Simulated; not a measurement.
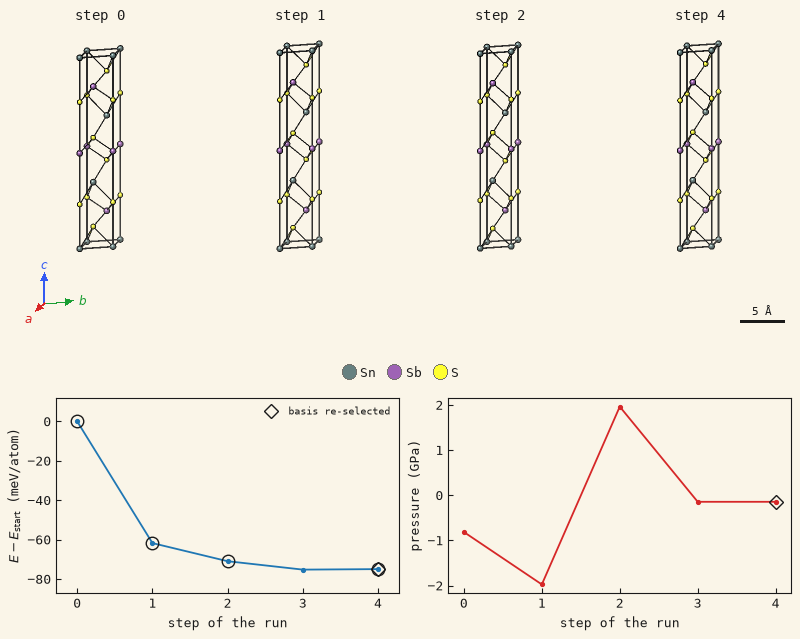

Frames of a relaxation of a crystal of SnSbS₂ (a generated structure, set up in R-3m) (coarse preliminary run), marked on the history of the run. The picture is a ball-and-stick view of the conventional cell (3 times the calculation's cell), seen slightly off an axis. Lengths and directions refer to the drawn axes.

Level of theory: DFT PBE, scalar-relativistic, plane waves, PAW. Set-up: plane-wave cutoff 420 eV; k-point mesh 6 × 6 × 6; occupations gaussian; smearing width 0.1 eV; no spin polarisation; cell and atoms relaxed; force threshold 0.04 eV/Å; at most 70 steps.

Q: What happens along the run?

A: After 3 accepted moves (4 points after the start) the energy has fallen by 74.9 meV per atom. The largest force component goes from 0.81 to 0.034 eV/Å. The pressure goes from −0.81 to −0.14 GPa. At 1 point the geometry stayed and the basis and grid were re-selected for the new cell (energy shift of 0.3 meV per atom at most each time). The largest moves relative to the cell, 0.29 Å, are those of S atoms. Sn and Sb stay in place. Cell: a = b 4.016 → 3.801 Å (−5.4 %), c 22.401 → 22.970 Å (+2.5 %). Volume −8.2 %. Some distances before and after: S–Sn 3.238 → 2.986 Å, S–Sb 2.748 → 2.840 Å. Among the angles between lasting bonds that change: Sb–S–Sb 93.9° → 84.0°, S–Sb–S 93.9° → 84.0°, S–Sb–S 86.1° → 96.0°. The space group stays R-3m (No. 166). Cost: 30 s on 1 thread of Intel(R) Xeon(R) Platinum 8259CL CPU @ 2.50GHz (Skylake/Cascade Lake), with other jobs on the host, peak memory 0.48 GiB. Energy changes below include the shifts from bases selected anew. From step 0 to 1: S atoms move most (0.20 Å), volume −3.0 %, energy −61.7 meV per atom. From step 1 to 2: S atoms move most (0.11 Å), volume −8.8 %, energy −9.2 meV per atom. From step 2 to 4: S atoms move most (0.02 Å), volume +3.8 %, energy −4.0 meV per atom.
